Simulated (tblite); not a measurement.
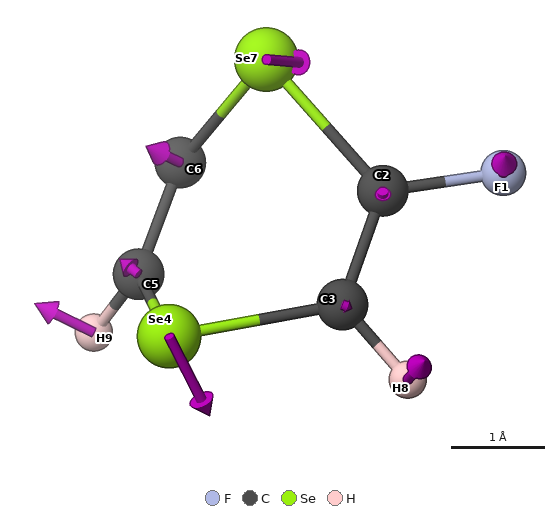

This is a relaxation of C₄H₂FSe₂ (multiplicity 2). The starting structure is drawn; purple arrows show the displacements, magnified 3 times. The two geometries are superimposed by the best rigid fit.

Style: ball-and-stick. Shown at a tilt.

Level of theory: GFN2-xTB geometry optimisation, gas phase (tblite 0.8.0). 

### Atoms of which element are displaced furthest, and by how much?

Selenium: up to 0.38 Å, against 0.25 Å for hydrogen.

### What did the optimiser do to the structure, and how much energy did it gain?

The energy falls by 9.84 kcal/mol in 34 geometry steps. The atom that moves furthest after the best rigid fit is Se4 (0.38 Å). By element the largest moves are Se 0.38 Å, H 0.25 Å, C 0.18 Å, F 0.18 Å. Near-neighbour distances that change, for instance: Se4–Se7 3.300 → 3.577 Å, C6–Se7 1.928 → 1.831 Å, Se4–C5 1.934 → 1.997 Å, C3–Se4 1.925 → 1.876 Å. Among the angles between lasting bonds that change: C5–C6–Se7 121.1° → 131.9°, Se4–C5–H9 119.9° → 111.9°, F1–C2–Se7 119.7° → 113.1°. The run took 0.16 s on 1 thread of Arm Neoverse V2, with other jobs on the host.
